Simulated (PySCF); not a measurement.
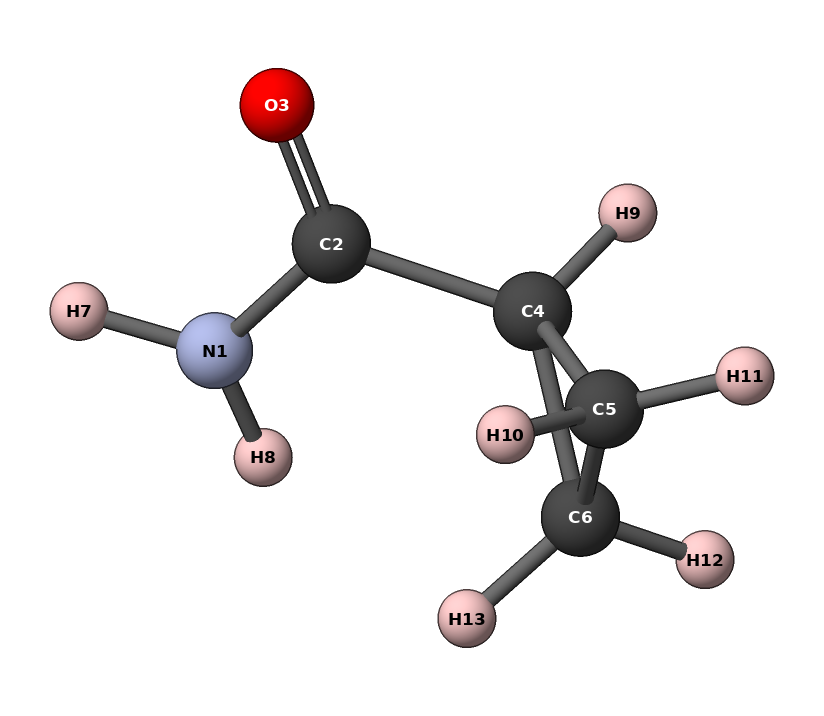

The questions are on isotropic NMR shieldings of the H atoms. Geometry: an image of a reaction path computed with GFN2-xTB, not a minimum. Level of theory: GIAO PBE0/pcSseg-1 NMR shielding, non-relativistic, gas phase (PySCF 2.14.0).

Give the isotropic NMR shieldings of the H atoms atom by atom.

```csv
atom,σ (ppm)
H7,27.36
H8,26.69
H9,30.28
H10,31.07
H11,30.95
H12,31.18
H13,31.28
```

Time and hardware: the PBE0/pcSseg-1 NMR shielding run behind this (13 atoms in its input) took 10 s of wall time on one thread of Arm Neoverse V1, with a peak memory of 0.7 GiB. The host was shared, so the time is rough.
